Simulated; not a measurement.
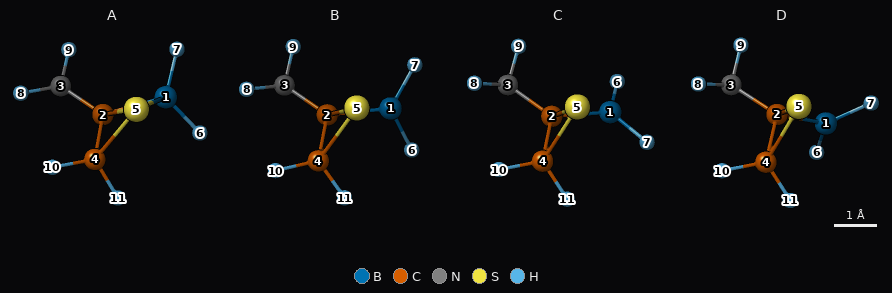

4 geometries from a converged minimum-energy path of C2H6BNS, shuffled. The picture is a ball-and-stick view, seen at a tilt.

The calculation used RKS PBE/def2-SVP. Set-up: 7 movable images; climbing image; force threshold 0.05 eV/Å; iteration limit 60; starting path by image-dependent pair potential.

Which frame is the top of the path?

D. In order along the path, whose images run from 0 to 8: C (image 2, +16.2 kcal/mol), D (image 5, +29.9 kcal/mol), B (image 7, +11.0 kcal/mol), A (image 8, 0.0 kcal/mol). The motion is a rotation about the B1–C2 bond. No bond forms or breaks between the ends. Bond angles that change up to the highest image, for instance: B1–C2–S5 64.7° → 115.2°, B1–C2–N3 128.3° → 115.2°.

Timing: of two timed runs behind this, the shorter took 39 s of wall time and the longer 87 s, on 2 threads of Intel Xeon 6975P-C (Granite Rapids). The hosts were shared, and the program was a development build.
